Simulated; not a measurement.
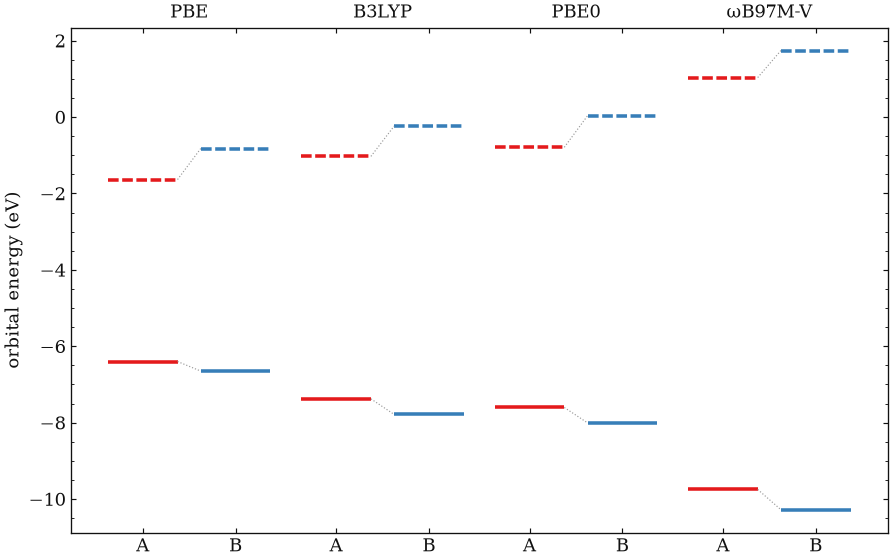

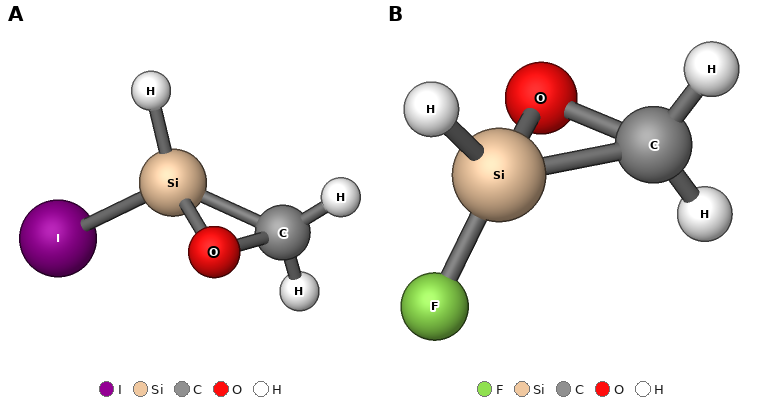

One change: A, CH₃IOSi (SMILES I[Si@@H]1CO1), becomes B, CH₃FOSi (SMILES F[Si@H]1CO1). I on Si is replaced by F. HOMO (solid) and LUMO (dashed) computed in def2-TZVPP at PBE0-D4/def2-TZVP geometries, both minima by their frequencies, gas phase. Empty levels above zero depend strongly on the basis.

> What does the change do to HOMO and LUMO?

PBE: the HOMO falls by 0.25 eV, the LUMO rises by 0.81 eV, and the separation goes from 4.76 to 5.83 eV. B3LYP: the HOMO falls by 0.41 eV, the LUMO rises by 0.79 eV, and the separation goes from 6.35 to 7.55 eV. PBE0: the HOMO falls by 0.40 eV, the LUMO rises by 0.83 eV, and the separation goes from 6.81 to 8.04 eV. ωB97M-V: the HOMO falls by 0.53 eV, the LUMO rises by 0.71 eV, and the separation goes from 10.78 to 12.02 eV.

> Do the functionals agree on the effect?

They agree on the direction for both levels; the HOMO shift lies between −0.53 and −0.25 eV and the LUMO shift between 0.71 and 0.83 eV, while the separations themselves differ by up to 6.2 eV between functionals.

Caveats: core potentials past krypton; spin-orbit coupling is left out, and with I it can shift these values.
